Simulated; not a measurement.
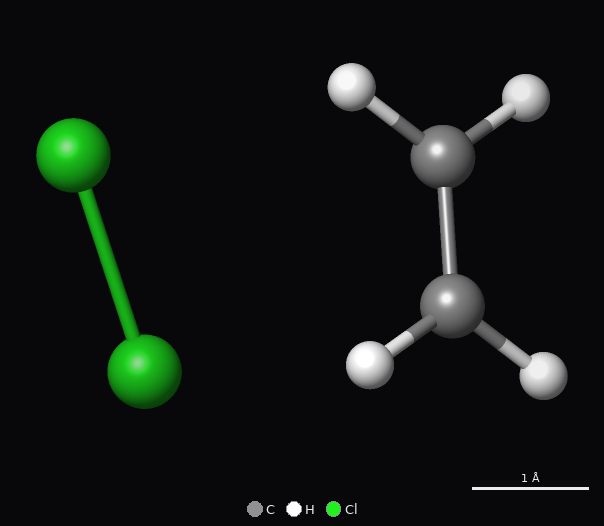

The picture shows the input geometry.

Input:

```yaml
crystal:
  periodic: [false, false, false]
  atoms:
    - {symbol: C, position_ang: [0.436600, -0.474300, -0.920200]}
    - {symbol: C, position_ang: [-0.438600, 0.503100, -0.811100]}
    - {symbol: H, position_ang: [1.459400, -0.362800, -0.597900]}
    - {symbol: H, position_ang: [0.176900, -1.429900, -1.344800]}
    - {symbol: H, position_ang: [-1.458900, 0.394100, -1.142300]}
    - {symbol: H, position_ang: [-0.177300, 1.460800, -0.388000]}
    - {symbol: Cl, position_ang: [0.279300, -1.006300, 2.497200]}
    - {symbol: Cl, position_ang: [-0.277300, 0.915400, 2.707300]}
basis:
  gaussian: {orbitals: def2-SVP}
hamiltonian: {xc: pbe, dispersion: d4}
relax: {f_tol: 0.03, max_steps: 250}
```

It was started with:

```sh
dft run in.yaml --threads 4 --pin off --events-out ev --progress --plain --max-ram 9574MiB
```

Result (its end):

```
mean field -27159.81200632 eV, -998.1046816504 hartree, gradient 1.4e-5 eV, S^2 0.000000; 1 other end points of the search recorded, 0 dependent functions left out
the calculation of the forces begins
reference -27159.81203526 eV, -998.1046827140 hartree; 25, 25 occupied and 59, 59 virtual orbitals, 938 factors
Total energy: -27159.93671214 eV, -998.1092645050 hartree
Atom 0 at     0.279056    -0.583074    -0.981914 Å, force    -0.005442    -0.006885     0.001868 eV/Å
Atom 1 at    -0.556647     0.465070    -0.949846 Å, force    -0.003246    -0.000719     0.000666 eV/Å
Atom 2 at     0.770306    -0.953149    -0.067053 Å, force     0.000457     0.003299    -0.007450 eV/Å
Atom 3 at     0.503972    -1.117904    -1.919775 Å, force     0.002459     0.004583     0.005637 eV/Å
Atom 4 at    -1.054965     0.838672    -1.859941 Å, force     0.004184     0.001042     0.005700 eV/Å
Atom 5 at    -0.777100     0.993642    -0.007922 Å, force     0.001175    -0.001467    -0.006656 eV/Å
Atom 6 at     0.826245    -0.764232     2.906061 Å, force    -0.000087     0.000503     0.000803 eV/Å
Atom 7 at     0.009232     1.121074     2.880591 Å, force     0.000500    -0.000356    -0.000569 eV/Å
Dipole moment:     0.010500     0.003918     0.077925 e Å
```

Run time: the run behind this (8 atoms in its input) took 7.5 s on 4 threads of AMD EPYC 9R45. The host was shared, and the program was a development build.
